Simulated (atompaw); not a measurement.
# Run report: F, pseudopotential generation

- system: fluorine (F, Z = 9), core [He], reference valence 2s1 2p6, valence charge 7.
- method: PAW (atompaw) potential, PBE, scalar-relativistic, made with atompaw 4.2.0.5

**The input**
```
F 9
GGA-PBE scalarrelativistic loggrid 1500 logderivrange -4 5 226
2 2 0 0 0 0
2 0 1
0 0 0
c
v
v
1
1.55 1.50 1.05 1.30
y
-0.68
n
y
0.3
n
custom rrkj gramschmidtortho besselshape
2 0 ultrasoft
1.55
1.55
1.55
1.55
```

The lines that ask for output files, and the closing END, are left off the end of the input.

Command:
```bash
atompaw < F.input > F.log
```

**Output**
```
 Completed calculations for F (AE)

 Exchange-correlation type: GGA, Perdew-Burke-Ernzerhof

 Radial integration grid is logarithmic
 r0 =   8.4897475E-04 h =   7.6407728E-03   n =      1500 rmax =   8.0000000E+01

 Scalar relativistic calculation

 AEatom converged in  28 iterations
   nz     =   9.00
   delta  =       9.638324160675E-17

 All Electron Orbital energies:
  n  l      occupancy      energy
  1  0      2.0000000E+00 -4.8803365E+01
  2  0      1.0000000E+00 -2.2328047E+00
  2  1      6.0000000E+00 -8.4818657E-01

 Total energy
   Total                    :     -198.10598799862760

 ---
 Completed calculations for F (SC)

 Exchange-correlation type: GGA, Perdew-Burke-Ernzerhof

 Radial integration grid is logarithmic
 r0 =   8.4897475E-04 h =   7.6407728E-03   n =      1500 rmax =   8.0000000E+01

 Scalar relativistic calculation

 SCatom converged in   1 iterations
   nz     =   9.00
   delta  =       6.610833732447E-18

 Valence Electron Orbital energies:
  n  l      occupancy      energy
   2  0      1.0000000E+00 -2.2328047E+00
   2  1      6.0000000E+00 -8.4818657E-01

 Total energy
   Total                    :     -198.10598800007261
   Valence                  :      -57.69648298973870

 PAW parameters:
       lmax =            1
         rc =    1.5509245796121587
        irc =          984
   rc_shape =    1.5042150134942220
    rc_vloc =    1.0501268557240380
    rc_core =    1.3008375261375502
   Vloc: Non norm-conserving form with l= 2;e=   0.0000E+00
   Projector type: RRKJ pseudization + Gram-Schmidt ortho.
   Bessel compensation charge shape zeroed at   1.5042E+00

 Number of basis functions     4
 No.   n  nodes  l      Energy         Cp coeff         Occ
  1    2    1    0   -0.2232805E+01  0.1000000E+01  0.1000000E+01
  2  999    2    0   -0.6800000E+00 -0.6193819E-01  0.0000000E+00
  3    2    0    1   -0.8481866E+00  0.1000000E+01  0.6000000E+01
  4  999    1    1    0.3000000E+00  0.1658782E+00  0.0000000E+00

 Eigenvalues of overlap operator (in the basis of projectors):
    1        9.30472009E-03
    2        2.69260564E-02
    3        8.86919976E-01
    4        6.87324754E+00

 Orbital leakage outside PAW augmentation regions
   orb  is_core?  %out_of_sphere
   1 0    T           0.00
   2 0    F          11.77
   2 1    F          19.48

 Summary of PAW energies
   Total valence energy     :    -57.69651070691648
   Smooth energy            :     12.67105992420621
   One center               :    -70.36757063112269
   Smooth kinetic           :     16.46737120242681
   Vloc energy              :     -4.40149706441984
   Smooth exch-corr         :     -5.13596121670121
   One-center xc            :    -15.13629609275119
```

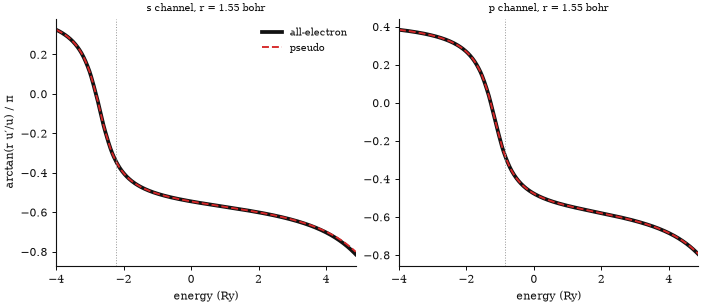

Unwrapped phase arctan(r u′/u) in units of π against energy, all-electron (solid) and pseudo (dashed); the pseudo phase is matched to the all-electron one at the reference energy. Here u = r R(r). The dotted line marks the reference energy of the channel.

- Ghost states: the plot shows none: the two phases stay within 0.05 rad of each other in all channels drawn. The separate test gives: no ghost state below the valence levels in the s, p, d, f channels.
- Poles, where the radial function vanishes at the test radius: s: all-electron at -1.1 Ry, pseudo at -1.1 Ry; p: all-electron at 0.3 Ry, pseudo at 0.3 Ry.
- Range over which the phases agree within 0.05 rad: s: over the whole range drawn; p: over the whole range drawn.

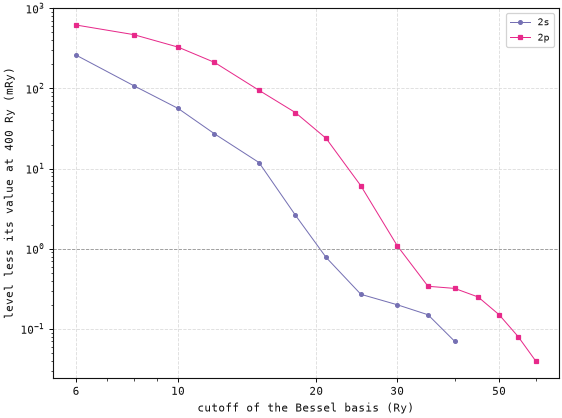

The pseudo-atom Hamiltonian at the reference potential is diagonalised in spherical Bessel functions (20 bohr box) up to the cutoff. Curves: distance of each valence level from its value at 400 Ry.

- Cutoffs from which each level stays within 1 mRy: 2s: 21 Ry; 2p: 35 Ry.
- Hardest occupied shell: 2p: its level needs 35 Ry to come within 1 mRy, against 21 Ry for 2s.
- Cutoffs for 10 and 1 mRy in the occupation-weighted sum of levels: 30 Ry and 50 Ry, on the ladder of cutoffs that was run.

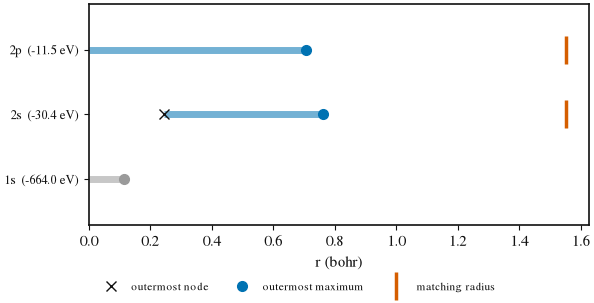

Outer shells of the all-electron reference atom: each bar runs from the outermost node (or the nucleus) to the outermost maximum of u(r); the tick is the radius chosen for the pseudo-wave. Shells without a tick have no pseudo-wave of their own. Levels, nodes and maxima are from ld1.x, scalar-relativistic.

- Radii against the shells: 2s: 1.55 bohr, outside the maximum; 2p: 1.55 bohr, outside the maximum.

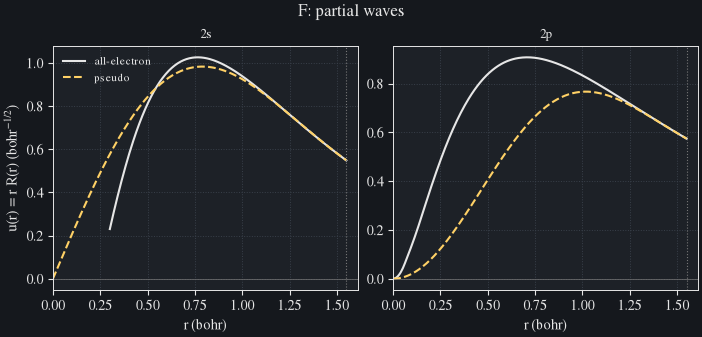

Pseudo-waves (dashed) against the all-electron radial functions (solid). Dotted lines mark the matching radii. The innermost oscillations of some all-electron curves aren't drawn. Pseudo-waves: 2s has no node; 2p has no node.

**Key numbers**

- outcome: generated
- cutoffs needed: 30 Ry and 50 Ry (the cutoffs, on a coarse ladder, from which the occupation-weighted sum of valence levels, in a spherical-Bessel basis at the reference potential, stays within 10 and 1 mRy of its value at 400 Ry); ghost states and empty shells don't enter this sum
- ghost test: no ghost state below the valence levels in the s, p, d, f channels (spherical-Bessel basis up to 400 Ry, 20 bohr box)
- lowest eigenvalue of the overlap operator S in a Bessel basis (separate test): 0.24 (s channel)
- overlap eigenvalues printed by atompaw (projector basis): 0.0093, 0.0269, 0.887, 6.87
- share of each valence orbital outside the PAW sphere: 2s 12 %, 2p 19 %
- range over which the phases arctan(r u′/u) at the test radius agree within 0.05 rad (a looser test near the poles than one of phase shifts): s: over the whole range computed; p: over the whole range computed
- valence energy, all-electron and PAW: −57.6965 and −57.6965 Ry
- hardware: 1 CPU thread, shared host
- wall time: 2.6 s
